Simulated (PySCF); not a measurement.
# C2H7MgN (SMILES C[N](C)[MgH]) at PBE0/3-21G

Aim: the vertical ionisation energy of C2H7MgN at PBE0/3-21G, from 2 runs. The job is set up through a Python script.

Program for the calculation: PySCF 2.14.0.

**1. Starting point**

C2H7MgN: 11 atoms, total charge 0, spin state singlet. SMILES: `C[N](C)[MgH]`. The shape is that of a PBE0-D4/def2-TZVP optimisation.

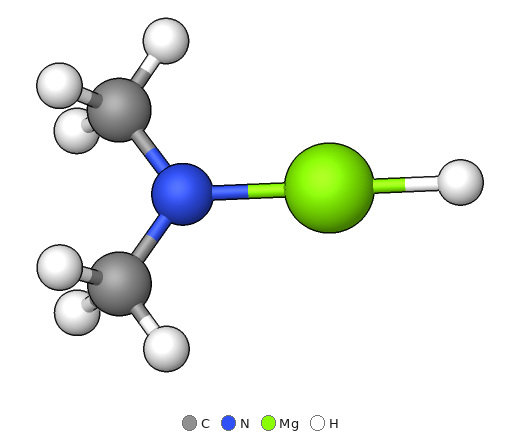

Viewed from a chosen angle; carbon grey, nitrogen blue, magnesium green, hydrogen white.

**2. A single-point energy at PBE0/3-21G**

Input file job.py:

```python
# C[N](C)[MgH]
from pyscf import gto, dft

mol = gto.Mole()
mol.atom = '''
C       -0.353900       1.220200      -0.343500
N       -0.120200      -0.174100      -0.079000
C        1.028300      -0.340700       0.770600
Mg      -1.179900      -1.597300      -0.755900
H        0.502500       1.702400      -0.846400
H       -0.538800       1.798400       0.578700
H       -1.226300       1.367900      -0.990900
H        0.908100       0.164400       1.744900
H        1.223300      -1.398400       0.983400
H        1.948700       0.069300       0.319200
H       -2.126300      -2.869300      -1.360600
'''
mol.spin = 0
mol.max_memory = 1860
mol.verbose = 3
mol.basis = '3-21g'
mol.build()

mf = dft.RKS(mol)
mf.xc = 'pbe0'
mf.conv_tol = 1e-10
mf.grids.level = 4
mf.kernel()
if not mf.converged:
    mf = mf.newton().run(mf.mo_coeff, mf.mo_occ)

energy = mf.e_tot
print('E(%s) = %.9f' % ('PBE0', energy))
```

The run is started by

```console
OMP_NUM_THREADS=1 python job.py
```

What it wrote:

```text
converged SCF energy = -333.068234030717
E(PBE0) = -333.068234031
```

It took 7.2 s on 1 thread of Arm Neoverse V2, shared host; peak memory 0.31 GiB.

**3. The doublet cation at the same level**

Input file job.py:

```python
from pyscf import gto, dft

mol = gto.M(
    atom=[
    ('C', (-0.353900, 1.220200, -0.343500)),
    ('N', (-0.120200, -0.174100, -0.079000)),
    ('C', (1.028300, -0.340700, 0.770600)),
    ('Mg', (-1.179900, -1.597300, -0.755900)),
    ('H', (0.502500, 1.702400, -0.846400)),
    ('H', (-0.538800, 1.798400, 0.578700)),
    ('H', (-1.226300, 1.367900, -0.990900)),
    ('H', (0.908100, 0.164400, 1.744900)),
    ('H', (1.223300, -1.398400, 0.983400)),
    ('H', (1.948700, 0.069300, 0.319200)),
    ('H', (-2.126300, -2.869300, -1.360600)),
],
    basis='3-21g',
    charge=1,
    verbose=3,
    max_memory=1860,
    spin=1,
)

mf = dft.UKS(mol, xc='pbe0')
mf.conv_tol = 1e-10
mf.grids.level = 4
mf.kernel()
if not mf.converged:
    mf = mf.newton().run(mf.mo_coeff, mf.mo_occ)

etot = mf.e_tot
print('E = %.10f Eh' % etot)
```

The run is started by

```console
OMP_NUM_THREADS=1 python job.py
```

What it wrote:

```text
WARN: HOMO -0.253841278499395 >= LUMO -0.253841278499393

converged SCF energy = -332.807984488764  <S^2> = 0.75405238  2S+1 = 2.0040483
E = -332.8079844888 Eh
```

It took 13 s on 1 thread of Arm Neoverse V2, shared host; peak memory 0.32 GiB.

**4. Results**

Level: PBE0/3-21G.

| quantity | value |
| --- | --- |
| singlet C2H7MgN: total energy | -333.06823 Eh |
| singlet C2H7MgN: dipole moment | 0.80 D |
| singlet C2H7MgN: HOMO energy | -5.03 eV |
| singlet C2H7MgN: LUMO energy | -0.21 eV |
| singlet C2H7MgN: HOMO–LUMO gap | 4.81 eV |
| doublet cation: total energy | -332.80798 Eh |
| doublet cation: HOMO energy (highest over α and β) | -12.15 eV |
| doublet cation: LUMO energy (lowest over α and β) | -9.23 eV |
| doublet cation: ⟨S²⟩ | 0.754 |
| vertical ionisation energy (to the doublet cation) | 7.082 eV |

**Reading.** The vertical ionisation energy comes to 7.08 eV (163 kcal/mol). The negative HOMO energy of the first species, 5.03 eV, lies 2.06 eV below that difference. Mulliken charges (singlet C2H7MgN) run from -0.75 on N2 to +0.62 on Mg4.
